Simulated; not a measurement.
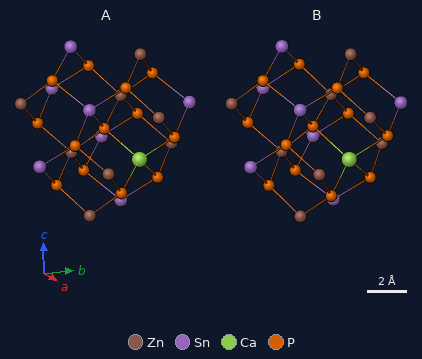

Two geometries of a defect cell of composition Zn16Sn15CaP32 (cell charge −2), drawn at one scale. One is the start of a relaxation, the other its converged end. The picture is a ball-and-stick view of the atoms within 5.0 Å of the atom that moves most (axes of the cell of the calculation (origin shifted)), seen slightly off an axis.

Level of theory: DFT, PBEsol, PAW, plane waves. (plane-wave cutoff 420 eV; k-point mesh 1 × 1 × 1; mesh shifted by (0.25, 0.25, 0.25); no spin polarisation; atoms relaxed in a fixed cell; force threshold 0.03 eV/Å; at most 80 steps)

> Which one is relaxed?

Structure B is the relaxed one. The atoms of the start lie slightly off their symmetric places, so part of the fall in energy undoes that. After 4 geometry steps the energy has fallen by 1.002 eV per cell of the calculation. The largest force component goes from 1.3 to 0.021 eV/Å. The largest move is that of a P atom, 0.19 Å along [−3 −2 2]. Largest moves by element: P 0.19 Å, Sn 0.10 Å, Zn 0.07 Å, Ca 0.07 Å. The lattice vectors keep their values. Some distances before and after: Ca–P 2.501 → 2.698 Å, Ca–P 2.492 → 2.670 Å, Ca–P 2.522 → 2.665 Å, P–Zn 2.406 → 2.310 Å. Among the angles between lasting bonds that change: Sn–P–Ca 107.0° → 101.9°, Zn–P–Zn 113.8° → 118.2°, P–Sn–P 110.7° → 106.9°. The run took 4.8 s on 1 × NVIDIA GB200 with 8 threads of Arm Neoverse-V2, peak memory 2.1 GiB.

Limits of the set-up: the cell is charged, on a uniform background, and energies carry no finite-size correction.
